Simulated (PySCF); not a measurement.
**C$_{4}$H$_{13}$BOSi: density, localisation and related maps**

```tsv
atom	x (Å)	y (Å)	z (Å)
B	1.0120	-2.2807	-0.4236
C	0.6201	-0.7582	-0.4954
C	-0.8912	-0.5107	-0.3075
C	-1.2796	0.9372	-0.5989
C	-2.7648	1.1763	-0.3583
O	1.3105	0.0717	0.4175
Si	2.8281	0.6031	0.3923
H	1.8446	-2.6460	0.3051
H	0.4528	-3.0301	-1.1218
H	0.8666	-0.4152	-1.5177
H	-1.4429	-1.1820	-0.9675
H	-1.1509	-0.7538	0.7246
H	-1.0367	1.1738	-1.6378
H	-0.6918	1.5970	0.0409
H	-3.0288	2.2055	-0.5890
H	-3.3645	0.5197	-0.9852
H	-3.0193	0.9816	0.6810
H	3.0923	1.3808	-0.8273
H	3.8246	-0.4729	0.4371
H	2.8137	1.4137	1.5993
```

Geometry: GFN2-xTB.

Method: PBE0/pcSseg-1, SCF density, gas phase, non-relativistic in PySCF.

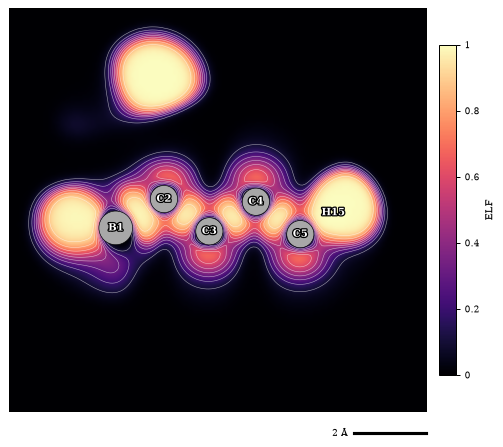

Figure 1. ELF on the plane of atoms C3, C4 and C5. Grey discs cover the atomic cores.

Read the bonding off the picture.

Answer.
- The plane passes through B, C and H nuclei.
- C–C (1.52 Å): the ELF peaks at about 0.95 between the atoms: localised, covalent bonding.
- C–B (1.57 Å): the ELF peaks at about 1 between the atoms: a shared electron pair.
- C–H (1.09 Å): the ELF climbs to about 1 towards the hydrogen, as it does in any bond to H: an ordinary covalent bond to hydrogen.

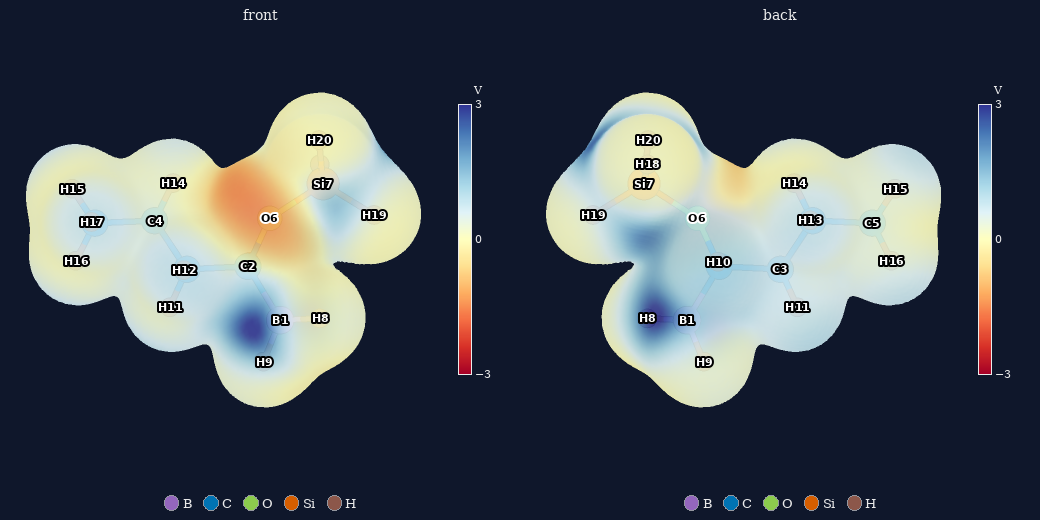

Figure 2. The electrostatic potential painted on the density surface at 0.004 e/bohr³, seen from the front and from behind; red is negative and blue positive.

Describe the electrostatic potential map.

Answer. The most negative region (about −1.5 V) lies over O6, the most positive (about +2.8 V) over B1. O6 is a likely acceptor of a hydrogen bond.

How polar is the molecule by this calculation?

Answer. Its dipole moment is 1.00 D.

The PBE0/pcSseg-1 NMR shielding run behind this (20 atoms in its input) took 2.5 min (wall time) on one thread of Intel Xeon at 2.5 GHz, with a peak memory of 0.84 GiB. The host was shared with other jobs, which can slow a run.
